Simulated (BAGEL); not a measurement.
**HF/STO-3G (density fitting with qzvpp-jkfit) run of Al2H4Se (SMILES [AlH2][AlH][SeH])**

Aim: the vertical ionisation energy of Al2H4Se at HF/STO-3G (density fitting with qzvpp-jkfit), from 2 runs. 

The calculation is run with BAGEL 1.2.2.

1 further run of the same task is left out (set aside as unsound or not needed).

### 1 The molecule

Al2H4Se: 7 atoms, total charge 0, spin state singlet. SMILES: `[AlH2][AlH][SeH]`. The coordinates come from a PBE0-D4/def2-TZVP relaxation. This is one conformer, not always the lowest.

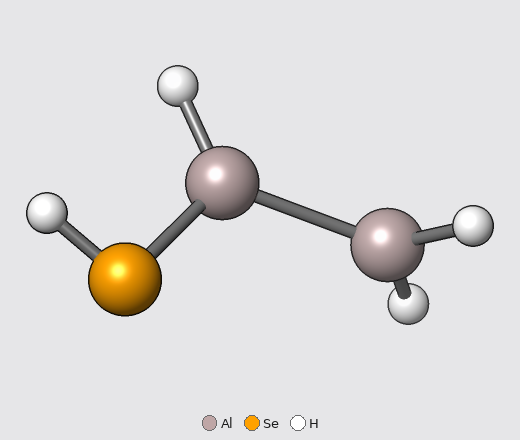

The structure, seen from a chosen angle (aluminium light grey, selenium orange, hydrogen white).

### 2 The energy at HF/STO-3G (density fitting with qzvpp-jkfit)

input.json

```json
{ "bagel" : [

{
  "title" : "molecule",
  "basis" : "sto-3g",
  "df_basis" : "qzvpp-jkfit",
  "angstrom" : true,
  "geometry" : [
    { "atom" : "Al", "xyz" : [   -1.578100,    0.539600,   -0.900300 ] },
    { "atom" : "Al", "xyz" : [    0.683400,    0.231600,    0.310300 ] },
    { "atom" : "Se", "xyz" : [    1.280700,   -1.943000,    0.899300 ] },
    { "atom" : "H", "xyz" : [   -1.688000,    0.476100,   -2.487900 ] },
    { "atom" : "H", "xyz" : [   -2.924300,    0.803000,   -0.090900 ] },
    { "atom" : "H", "xyz" : [    1.737000,    1.353100,    0.713600 ] },
    { "atom" : "H", "xyz" : [    2.550600,   -1.528300,    1.510400 ] }
  ]
},
{
  "title" : "hf"
},
{
  "title" : "print",
  "file" : "orbitals.molden",
  "orbitals" : true
}

]}
```

On the command line:

```
$ BAGEL_NUM_THREADS=1 BAGEL input.json > input.out
```

Output:

```text
* using 1 threads per process

  ===============================================================
  ===============================================================

  *** Geometry ***

  { "atom" : "Al", "xyz" : [     -2.982177,      1.019696,     -1.701320 ] },
  { "atom" : "Al", "xyz" : [      1.291439,      0.437661,      0.586382 ] },
  { "atom" : "Se", "xyz" : [      2.420172,     -3.671738,      1.699431 ] },
  { "atom" : "H", "xyz" : [     -3.189858,      0.899699,     -4.701450 ] },
  { "atom" : "H", "xyz" : [     -5.526126,      1.517450,     -0.171776 ] },
  { "atom" : "H", "xyz" : [      3.282454,      2.556988,      1.348509 ] },
  { "atom" : "H", "xyz" : [      4.819935,     -2.888068,      2.854242 ] },

  Number of auxiliary basis functions:      594

  Since a DF basis is specified, we compute 2- and 3-index integrals:
    o Being stored without compression. Storage requirement is 0.008 GB

  Number of basis functions:       40
  Number of electrons      :       64

    * METHOD: MOLECULE                             0.29

  *** RHF ***

  === Nuclear Repulsion ===
   238.4765789126

      * DIIS with orbital gradients will be used.

  === RHF iteration (sto-3g) ===
      0      -2853.83026730          0.00944499           0.05
      1      -2853.91122568          0.00199602           0.05
      2      -2853.91506165          0.00057218           0.05
      3      -2853.91547283          0.00005656           0.05
      4      -2853.91547624          0.00001152           0.05
      5      -2853.91547642          0.00000324           0.05
      6      -2853.91547643          0.00000052           0.05
      7      -2853.91547643          0.00000007           0.05
      8      -2853.91547643          0.00000002           0.05
      9      -2853.91547643          0.00000000           0.05
    * SCF iteration converged.

    * Permanent dipole moment:
           (    0.074913,    -1.096059,     0.180246) a.u.

    * METHOD: HF                                   0.62

    * METHOD: PRINT                                0.00

  ===============================================================
```

Run time: 1.1 s. Hardware: 1 thread of Arm Neoverse V1, shared host; peak memory 0.088 GiB.

### 3 The doublet cation, same level

job.json

```json
{ "bagel" : [

{
  "title" : "molecule",
  "basis" : "sto-3g",
  "df_basis" : "qzvpp-jkfit",
  "angstrom" : true,
  "geometry" : [
    { "atom" : "Al", "xyz" : [      -1.578100,       0.539600,      -0.900300 ] },
    { "atom" : "Al", "xyz" : [       0.683400,       0.231600,       0.310300 ] },
    { "atom" : "Se", "xyz" : [       1.280700,      -1.943000,       0.899300 ] },
    { "atom" : "H", "xyz" : [      -1.688000,       0.476100,      -2.487900 ] },
    { "atom" : "H", "xyz" : [      -2.924300,       0.803000,      -0.090900 ] },
    { "atom" : "H", "xyz" : [       1.737000,       1.353100,       0.713600 ] },
    { "atom" : "H", "xyz" : [       2.550600,      -1.528300,       1.510400 ] }
  ]
},

{ "title" : "uhf", "charge" : 1, "nopen" : 1 },

{ "title" : "print", "file" : "orbitals.molden", "orbitals" : true }

]}
```

On the command line:

```
$ BAGEL_NUM_THREADS=1 BAGEL job.json > job.out
```

Output:

```text
* using 1 threads per process

  ===============================================================
  ===============================================================

  *** Geometry ***

  { "atom" : "Al", "xyz" : [     -2.982177,      1.019696,     -1.701320 ] },
  { "atom" : "Al", "xyz" : [      1.291439,      0.437661,      0.586382 ] },
  { "atom" : "Se", "xyz" : [      2.420172,     -3.671738,      1.699431 ] },
  { "atom" : "H", "xyz" : [     -3.189858,      0.899699,     -4.701450 ] },
  { "atom" : "H", "xyz" : [     -5.526126,      1.517450,     -0.171776 ] },
  { "atom" : "H", "xyz" : [      3.282454,      2.556988,      1.348509 ] },
  { "atom" : "H", "xyz" : [      4.819935,     -2.888068,      2.854242 ] },

  Number of auxiliary basis functions:      594

  Since a DF basis is specified, we compute 2- and 3-index integrals:
    o Being stored without compression. Storage requirement is 0.008 GB

  Number of basis functions:       40
  Number of electrons      :       64

    * METHOD: MOLECULE                             0.29

  *** Open-shell HF ***

  === Nuclear Repulsion ===
   238.4765789126

      * DIIS with orbital gradients will be used.

  === UHF iteration (sto-3g) ===
      0      -2853.58649570          0.02235663           0.10
      1      -2853.69874991          0.00527982           0.09
      2      -2853.70529142          0.00144166           0.09
      3      -2853.70598519          0.00057211           0.09
      4      -2853.70620942          0.00021008           0.09
      5      -2853.70629335          0.00014833           0.09
      6      -2853.70637675          0.00009793           0.10
      7      -2853.70644022          0.00003001           0.09
      8      -2853.70644389          0.00001325           0.10
      9      -2853.70644437          0.00000687           0.09
     10      -2853.70644452          0.00000207           0.09
     11      -2853.70644455          0.00000075           0.09
     12      -2853.70644455          0.00000034           0.09
     13      -2853.70644455          0.00000021           0.09
     14      -2853.70644455          0.00000009           0.09
     15      -2853.70644455          0.00000004           0.09
     16      -2853.70644455          0.00000002           0.09
     17      -2853.70644455          0.00000001           0.09
     18      -2853.70644455          0.00000001           0.09
    * SCF iteration converged.

    * S^2 (UHF) is 0.7610

    * Permanent dipole moment:
           (    1.396872,    -2.749888,     1.076725) a.u.

    * METHOD: UHF                                  1.94

    * METHOD: PRINT                                0.00

  ===============================================================
```

Run time: 2.4 s. Hardware: 1 thread of Arm Neoverse V1, shared host; peak memory 0.088 GiB.

### 4 Results

At HF/STO-3G (density fitting with qzvpp-jkfit):

| quantity | value |
| --- | --- |
| singlet Al2H4Se: total energy | -2853.91548 Eh |
| singlet Al2H4Se: dipole moment | 2.83 D |
| singlet Al2H4Se: HOMO energy | -6.18 eV |
| singlet Al2H4Se: LUMO energy | 8.31 eV |
| singlet Al2H4Se: HOMO–LUMO gap | 14.49 eV |
| doublet cation: total energy | -2853.70644 Eh |
| doublet cation: ⟨S²⟩ | 0.761 |
| vertical ionisation energy (to the doublet cation) | 5.688 eV |

In words: Removing an electron at fixed nuclei costs 5.69 eV (549 kJ/mol). −ε(HOMO) before ionisation, 6.18 eV, is 0.49 eV above this ionisation energy. In a minimal basis such a difference can be off by several eV, whatever the method.
